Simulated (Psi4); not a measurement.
# Single-point calculation, with input and output: AlH2O (part 1 of 2)

- system: AlH2O, multiplicity 2
- method: CCSD(T)/def2-SVP, UHF (Psi4 1.11)

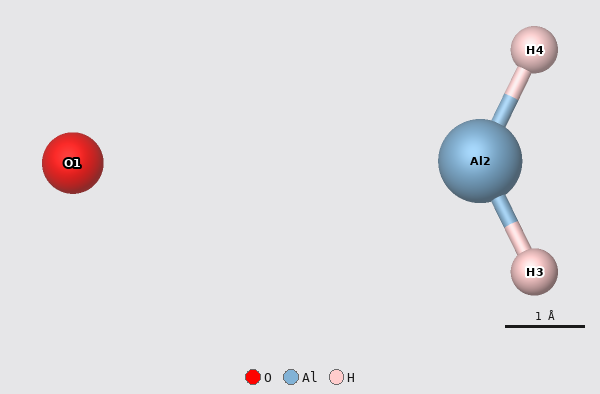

**Figure 1.** The structure (ball-and-stick view, seen on its broad side; atoms are numbered from 1 in the order of the input). Sticks mark near contacts.

Input file (alh2o.in):
```
memory 1600 MB

molecule system {
  0 2
  O      0.165199    -2.628685     4.364975
  Al     0.011300     0.029900    -0.080400
  H     -1.149600    -0.360800    -1.076000
  H      1.131100     1.126800    -0.265300
  units angstrom
  symmetry c1
}

set basis def2-SVP
set reference uhf
set num_frozen_docc 6
set scf_type pk

set reference uhf
set stability_analysis follow
set max_attempts 5
energy('scf')
set stability_analysis none
set guess read
set guess_mix false

e, wfn = energy('ccsd(t)', return_wfn=True)
print_variables()
```

Hardware: 1 thread of Intel Xeon @ 2.50GHz (Skylake/Cascade Lake), 176 GiB of memory available, shared host.

Run as:
```bash
psi4 alh2o.in alh2o.out -n 1
```

What the program printed:
```
Psi4 1.11 release

   => Loading Basis Set <=

    Name: DEF2-SVP
    Role: ORBITAL
    Keyword: BASIS

         ---------------------------------------------------------
                                   SCF
                              UHF Reference
                        1 Threads,   1525 MiB Core
         ---------------------------------------------------------

  ==> Geometry <==

    Molecular point group: c1
    Full point group: C1

    Geometry (in Angstrom), charge = 0, multiplicity = 2:

       Center              X                  Y                   Z               Mass
    ------------   -----------------  -----------------  -----------------  -----------------
         O            0.100107788136    -1.729263828967     2.891465510732    15.994914619570
         AL          -0.053791211864     0.929321171033    -1.553909489268    26.981538530000
         H           -1.214691211864     0.538621171033    -2.549509489268     1.007825032230
         H            1.066008788136     2.026221171033    -1.738809489268     1.007825032230

  Running in c1 symmetry.

  Rotational constants: A =      4.14450  B =      0.05960  C =      0.05876 [cm^-1]
  Rotational constants: A = 124248.94038  B =   1786.79435  C =   1761.46317 [MHz]
  Nuclear repulsion =   20.925104765141352

  Charge       = 0
  Multiplicity = 2
  Electrons    = 23
  Nalpha       = 12
  Nbeta        = 11

  ==> Algorithm <==

  SCF Algorithm Type is PK.
  DIIS enabled.
  MOM disabled.
  Fractional occupation disabled.
  Guess Type is SAD.
  Energy threshold   = 1.00e-06
  Density threshold  = 1.00e-06
  Integral threshold = 1.00e-12

  ==> Primary Basis <==

  Basis Set: DEF2-SVP
    Blend: DEF2-SVP
    Number of shells: 20
    Number of basis functions: 42
    Number of Cartesian functions: 44
    Spherical Harmonics?: true
    Max angular momentum: 2

  ==> Integral Setup <==

  Using in-core PK algorithm.
   Calculation information:
      Number of atoms:                   4
      Number of AO shells:              20
      Number of primitives:             40
      Number of atomic orbitals:        44
      Number of basis functions:        42

      Integral cutoff                 1.00e-12
      Number of threads:                 1

  Performing in-core PK
  Using 816312 doubles for integral storage.
  We computed 15144 shell quartets total.
  Whereas there are 22155 unique shell quartets.

  ==> DiskJK: Disk-Based J/K Matrices <==

    J tasked:                  Yes
    K tasked:                  Yes
    wK tasked:                  No
    Memory [MiB]:             1144
    Schwarz Cutoff:          1E-12

  Minimum eigenvalue in the overlap matrix is 5.5765276918E-02.
  Reciprocal condition number of the overlap matrix is 1.6537712039E-02.
    Using symmetric orthogonalization.

  ==> Pre-Iterations <==

  SCF Guess: Superposition of Atomic Densities via on-the-fly atomic UHF (no occupation information).

   -------------------------
    Irrep   Nso     Nmo
   -------------------------
     A         42      42
   -------------------------
    Total      42      42
   -------------------------

  ==> Iterations <==

                        Total Energy        Delta E     RMS |[F,P]|

   @UHF iter SAD:  -316.19563406969638   -3.16196e+02   0.00000e+00
   @UHF iter   1:  -317.37120826881210   -1.17557e+00   9.20686e-03 ADIIS/DIIS
   @UHF iter   2:  -313.26656996968228    4.10464e+00   2.99280e-02 ADIIS/DIIS
   @UHF iter   3:  -317.42814140769076   -4.16157e+00   4.58425e-03 ADIIS/DIIS
   @UHF iter   4:  -317.45440593147384   -2.62645e-02   1.45255e-03 ADIIS/DIIS
   @UHF iter   5:  -317.50306736775531   -4.86614e-02   3.45064e-03 ADIIS/DIIS
   @UHF iter   6:  -317.51764241362559   -1.45750e-02   4.03204e-03 ADIIS/DIIS
   @UHF iter   7:  -317.44537876201480    7.22637e-02   7.25673e-03 ADIIS/DIIS
   @UHF iter   8:  -317.49346612632797   -4.80874e-02   2.65806e-03 ADIIS/DIIS
   @UHF iter   9:  -317.49383096480125   -3.64838e-04   1.93983e-03 ADIIS/DIIS
   @UHF iter  10:  -317.50882711186853   -1.49961e-02   2.61057e-03 ADIIS/DIIS
   @UHF iter  11:  -317.50096545857241    7.86165e-03   2.18637e-03 ADIIS/DIIS
   @UHF iter  12:  -317.49939415825168    1.57130e-03   2.20585e-03 ADIIS/DIIS
   @UHF iter  13:  -317.48996204076923    9.43212e-03   1.94943e-03 ADIIS/DIIS
   @UHF iter  14:  -317.48068036568441    9.28168e-03   9.93028e-04 ADIIS/DIIS
   @UHF iter  15:  -317.47799870867067    2.68166e-03   6.49019e-04 ADIIS/DIIS
   @UHF iter  16:  -317.47639525025733    1.60346e-03   1.59378e-04 ADIIS/DIIS
   @UHF iter  17:  -317.47627247834396    1.22772e-04   2.44842e-05 DIIS
   @UHF iter  18:  -317.47627090037770    1.57797e-06   6.62223e-06 DIIS
   @UHF iter  19:  -317.47627098013794   -7.97602e-08   1.94604e-06 DIIS
   @UHF iter  20:  -317.47627099111656   -1.09786e-08   1.02438e-06 DIIS
   @UHF iter  21:  -317.47627099300911   -1.89254e-09   3.26694e-07 DIIS
  Energy and wave function converged.

    Negative totally symmetric eigenvalue detected: -0.296459
    Wavefunction unstable!
    Lowest UHF->UHF stability eigenvalues:
       A -0.296459

    Rotating orbitals by 0.5 * pi / 2 radians along unstable eigenvector.
    Running SCF again with the rotated orbitals.
   @UHF iter  22:  -317.37014201923273   -3.17370e+02   1.03513e-02 ADIIS/DIIS
   @UHF iter  23:  -317.60768063422933   -2.37539e-01   4.23489e-03 ADIIS/DIIS
   @UHF iter  24:  -317.62641922859149   -1.87386e-02   6.10255e-04 ADIIS/DIIS
   @UHF iter  25:  -317.62758891977518   -1.16969e-03   1.72120e-04 ADIIS/DIIS
   @UHF iter  26:  -317.62769642088517   -1.07501e-04   6.09415e-05 DIIS
   @UHF iter  27:  -317.62771562376793   -1.92029e-05   1.37518e-05 DIIS
   @UHF iter  28:  -317.62771662068491   -9.96917e-07   3.53281e-06 DIIS
   @UHF iter  29:  -317.62771667002090   -4.93360e-08   9.20356e-07 DIIS
    Wavefunction stable under totally symmetric rotations.
    Lowest totally symmetric eigenvalue: 0.000200
    Lowest UHF->UHF stability eigenvalues:
       A 0.000200

    Stability analysis over.

  ==> Post-Iterations <==

   @Spin Contamination Metric:   1.006810492E+00
   @S^2 Expected:                7.500000000E-01
   @S^2 Observed:                1.756810492E+00
   @S   Expected:                5.000000000E-01
   @S   Observed:                5.000000000E-01

    Orbital Energies [Eh]
    ---------------------

    Alpha Occupied:

       1A    -58.462930     2A    -20.666774     3A     -4.901228
       4A     -3.219902     5A     -3.216088     6A     -3.212801
       7A     -1.222684     8A     -0.663855     9A     -0.565781
      10A     -0.562381    11A     -0.448591    12A     -0.284927

    Alpha Virtual:

      13A      0.022981    14A      0.094495    15A      0.141150
      16A      0.159152    17A      0.202491    18A      0.428633
      19A      0.437124    20A      0.468091    21A      0.580361
      22A      0.583757    23A      0.584937    24A      0.638946
      25A      0.662087    26A      0.975846    27A      1.005879
      28A      1.033748    29A      1.084852    30A      1.146960
      31A      1.265999    32A      1.768234    33A      1.772752
      34A      1.853723    35A      1.881192    36A      2.269931
      37A      2.414868    38A      2.861145    39A      2.871941
      40A      2.912400    41A      2.979800    42A      2.986609

    Beta Occupied:

       1A    -58.458632     2A    -20.666766     3A     -4.893643
       4A     -3.213240     5A     -3.210408     6A     -3.204915
       7A     -1.222603     8A     -0.663658     9A     -0.565764
      10A     -0.525968    11A     -0.426809

    Beta Virtual:

      12A      0.048355    13A      0.049735    14A      0.095332
      15A      0.148723    16A      0.198264    17A      0.224848
      18A      0.439760    19A      0.483223    20A      0.493083
      21A      0.594005    22A      0.630619    23A      0.634560
      24A      0.645484    25A      0.694295    26A      0.999969
      27A      1.006332    28A      1.046748    29A      1.088194
      30A      1.146976    31A      1.263539    32A      1.781920
      33A      1.783221    34A      1.865216    35A      1.891400
      36A      2.281329    37A      2.422435    38A      2.861299
      39A      2.872034    40A      2.912447    41A      2.979761
      42A      2.986527

    Final Occupation by Irrep:
              A
    DOCC [    11 ]
    SOCC [     1 ]
    NA   [    12 ]
    NB   [    11 ]

  @UHF Final Energy:  -317.62771667002090

   => Energetics <=

    Nuclear Repulsion Energy =             20.9251047651413522
    One-Electron Energy =                -482.6252850551622942
    Two-Electron Energy =                 144.0724636200000646
    Total Energy =                       -317.6277166700209023

  UHF NO Occupations:
  HONO-2 :   10  A 1.9973826
  HONO-1 :   11  A 1.0248255
  HONO-0 :   12  A 1.0000000
  LUNO+0 :   13  A 0.9751745
  LUNO+1 :   14  A 0.0026174
  LUNO+2 :   15  A 0.0008577
  LUNO+3 :   16  A 0.0002383

Computation Completed

Properties will be evaluated at   0.000000,   0.000000,   0.000000 [a0]

Properties computed using the SCF density matrix

 Multipole Moments:

 ------------------------------------------------------------------------------------
     Multipole            Electronic (a.u.)      Nuclear  (a.u.)        Total (a.u.)
 ------------------------------------------------------------------------------------

 L = 1.  Multiply by 2.5417464519 to convert [e a0] to [Debye]
 Dipole X            :          0.0912891           -0.0890172            0.0022719
 Dipole Y            :         -1.5724880            1.5342817           -0.0382063
 Dipole Z            :          2.6290704           -2.5651487            0.0639217
 Magnitude           :                                                    0.0745041

 ------------------------------------------------------------------------------------

	total time  =          2 seconds =       0.03 minutes

   => Loading Basis Set <=

    Name: DEF2-SVP
    Role: ORBITAL
    Keyword: BASIS

         ---------------------------------------------------------
                                   SCF
                              UHF Reference
                        1 Threads,   1525 MiB Core
         ---------------------------------------------------------

  ==> Geometry <==

    Molecular point group: c1
    Full point group: C1

    Geometry (in Angstrom), charge = 0, multiplicity = 2:

       Center              X                  Y                   Z               Mass
    ------------   -----------------  -----------------  -----------------  -----------------
         O            0.100107788136    -1.729263828967     2.891465510732    15.994914619570
         AL          -0.053791211864     0.929321171033    -1.553909489268    26.981538530000
         H           -1.214691211864     0.538621171033    -2.549509489268     1.007825032230
         H            1.066008788136     2.026221171033    -1.738809489268     1.007825032230

  Running in c1 symmetry.

  Rotational constants: A =      4.14450  B =      0.05960  C =      0.05876 [cm^-1]
  Rotational constants: A = 124248.94038  B =   1786.79435  C =   1761.46317 [MHz]
  Nuclear repulsion =   20.925104765141352

  Charge       = 0
  Multiplicity = 2
  Electrons    = 23
  Nalpha       = 12
  Nbeta        = 11

  ==> Algorithm <==

  SCF Algorithm Type is PK.
  DIIS enabled.
  MOM disabled.
  Fractional occupation disabled.
  Guess Type is READ.
  Energy threshold   = 1.00e-08
  Density threshold  = 1.00e-08
  Integral threshold = 1.00e-12

  ==> Primary Basis <==

  Basis Set: DEF2-SVP
    Blend: DEF2-SVP
    Number of shells: 20
    Number of basis functions: 42
    Number of Cartesian functions: 44
    Spherical Harmonics?: true
    Max angular momentum: 2

   => Loading Basis Set <=

    Name: DEF2-SVP
    Role: ORBITAL
    Keyword: BASIS

  Reading orbitals from file scr/alh2o.system.4101922.180.npy, no projection.

  ==> Integral Setup <==

  Using in-core PK algorithm.
   Calculation information:
      Number of atoms:                   4
      Number of AO shells:              20
      Number of primitives:             40
      Number of atomic orbitals:        44
      Number of basis functions:        42

      Integral cutoff                 1.00e-12
      Number of threads:                 1

  Performing in-core PK
  Using 816312 doubles for integral storage.
  We computed 15144 shell quartets total.
  Whereas there are 22155 unique shell quartets.

  ==> DiskJK: Disk-Based J/K Matrices <==

    J tasked:                  Yes
    K tasked:                  Yes
    wK tasked:                  No
    Memory [MiB]:             1144
    Schwarz Cutoff:          1E-12

  Minimum eigenvalue in the overlap matrix is 5.5765276918E-02.
  Reciprocal condition number of the overlap matrix is 1.6537712039E-02.
    Using symmetric orthogonalization.

  ==> Pre-Iterations <==

  SCF Guess: Orbitals guess was supplied from a previous computation.

   -------------------------------------------------------
    Irrep   Nso     Nmo     Nalpha   Nbeta   Ndocc  Nsocc
   -------------------------------------------------------
     A         42      42      12      11      11       1
   -------------------------------------------------------
    Total      42      42      12      11      11       1
   -------------------------------------------------------

  ==> Iterations <==

                        Total Energy        Delta E     RMS |[F,P]|

   @UHF iter   0:  -317.62771667387796   -3.17628e+02   2.93359e-07
   @UHF iter   1:  -317.62771667415802   -2.80068e-10   1.82299e-07 DIIS
   @UHF iter   2:  -317.62771667426887   -1.10845e-10   1.21223e-07 DIIS
   @UHF iter   3:  -317.62771667435806   -8.91873e-11   2.54812e-08 DIIS
   @UHF iter   4:  -317.62771667436130   -3.24007e-12   1.07666e-08 DIIS
   @UHF iter   5:  -317.62771667436203   -7.38964e-13   2.31552e-09 DIIS
  Energy and wave function converged.

  ==> Post-Iterations <==

   @Spin Contamination Metric:   1.006812356E+00
   @S^2 Expected:                7.500000000E-01
   @S^2 Observed:                1.756812356E+00
   @S   Expected:                5.000000000E-01
   @S   Observed:                5.000000000E-01

    Orbital Energies [Eh]
    ---------------------

    Alpha Occupied:

       1A    -58.462935     2A    -20.666769     3A     -4.901232
       4A     -3.219906     5A     -3.216092     6A     -3.212805
       7A     -1.222679     8A     -0.663851     9A     -0.565776
      10A     -0.562383    11A     -0.448600    12A     -0.284929

    Alpha Virtual:

      13A      0.022980    14A      0.094498    15A      0.141148
      16A      0.159150    17A      0.202491    18A      0.428633
      19A      0.437125    20A      0.468091    21A      0.580361
      22A      0.583757    23A      0.584937    24A      0.638944
      25A      0.662085    26A      0.975840    27A      1.005882
      28A      1.033742    29A      1.084855    30A      1.146964
      31A      1.266004    32A      1.768229    33A      1.772746
      34A      1.853717    35A      1.881186    36A      2.269927
      37A      2.414863    38A      2.861150    39A      2.871945
      40A      2.912405    41A      2.979805    42A      2.986614

    Beta Occupied:

       1A    -58.458638     2A    -20.666762     3A     -4.893649
       4A     -3.213245     5A     -3.210414     6A     -3.204921
       7A     -1.222600     8A     -0.663659     9A     -0.565760
      10A     -0.525970    11A     -0.426804

    Beta Virtual:

      12A      0.048352    13A      0.049736    14A      0.095335
      15A      0.148722    16A      0.198264    17A      0.224845
      18A      0.439756    19A      0.483219    20A      0.493079
      21A      0.594000    22A      0.630614    23A      0.634556
      24A      0.645483    25A      0.694292    26A      0.999970
      27A      1.006335    28A      1.046749    29A      1.088196
      30A      1.146980    31A      1.263543    32A      1.781922
      33A      1.783222    34A      1.865217    35A      1.891401
      36A      2.281329    37A      2.422435    38A      2.861302
      39A      2.872038    40A      2.912451    41A      2.979765
      42A      2.986531

    Final Occupation by Irrep:
              A
    DOCC [    11 ]
    SOCC [     1 ]
    NA   [    12 ]
    NB   [    11 ]

  @UHF Final Energy:  -317.62771667436203

   => Energetics <=

    Nuclear Repulsion Energy =             20.9251047651413522
    One-Electron Energy =                -482.6252633130559389
    Two-Electron Energy =                 144.0724418735526058
    Total Energy =                       -317.6277166743619773
```

The Psi4 run behind this (4 atoms in its input) took 9.6 s on one thread of Intel Xeon Platinum 8259CL (Skylake/Cascade Lake). The machine was shared with other jobs, which can slow a run.
